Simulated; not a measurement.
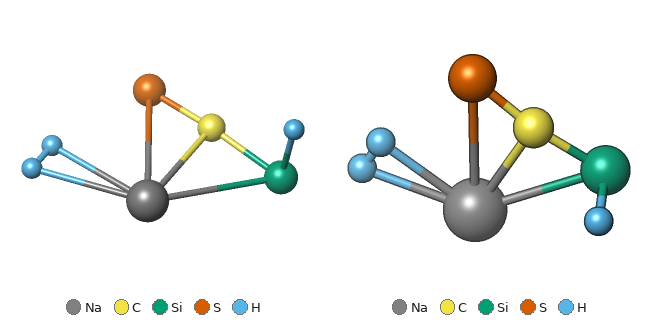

The picture comes from a calculation with the program.

Both panels show the same species.

Identify the structure.

The molecule is CH3NaSSi. This geometry has C1 symmetry. Coordination, clear cases only: 1 C T-shaped; 1 Si trigonal pyramidal.

Time and hardware: the run behind this (7 atoms in its input) took 23 s of wall time on 2 threads of AMD EPYC 9R45. The host was shared, so the time is rough. The program was a development build.
